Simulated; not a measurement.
# Structure factor of 70Al₂O₃–30P₂O₅ (mol %) glass

A 70Al₂O₃–30P₂O₅ (mol %) glass at 2.86 g/cm³. The cell comes from a melt at 4000 K, run with the pair potential of Pedone and co-workers (2006) and cooled to 300 K at 500 K/ps. After that the atoms were relaxed with revPBE in the fixed cell. At this density revPBE finds a pressure of 3.9 GPa: the cell would rather grow. S(Q) is worked out from the positions of all 762 atoms with the elements' neutron scattering lengths, for the wave vectors that fit the periodic cell.

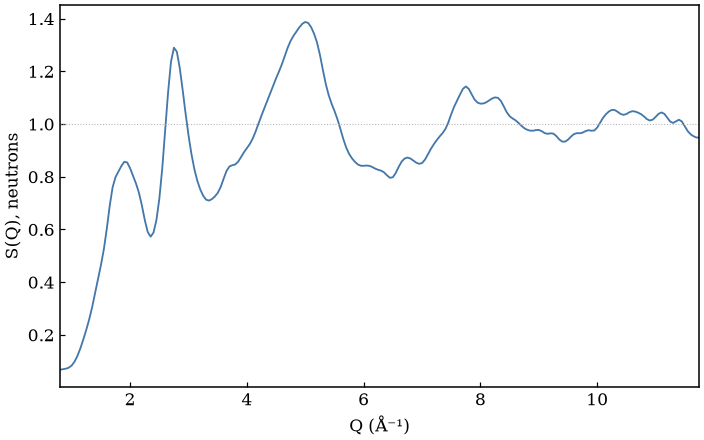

The first clear peak is at 1.9 Å⁻¹. A wave with that Q has a length of 2π/Q = 3.3 Å, well beyond the shortest bonds (1.6 Å): the peak tells of order between the units, not inside them. Further peaks follow at 2.8, 5.0 and 7.8 Å⁻¹. At large Q the curve swings about 1, in part with the noise that a single cell of this size brings.

Values given without a source come from calculations.

Cost of the run (relaxation of atoms, revPBE, Al95P41O245, 762 atoms, k-mesh 1×1×1, cutoff 420 eV): 4.2 min of wall time on 1 × NVIDIA GB200 with 32 threads of Arm Neoverse V2, shared host.
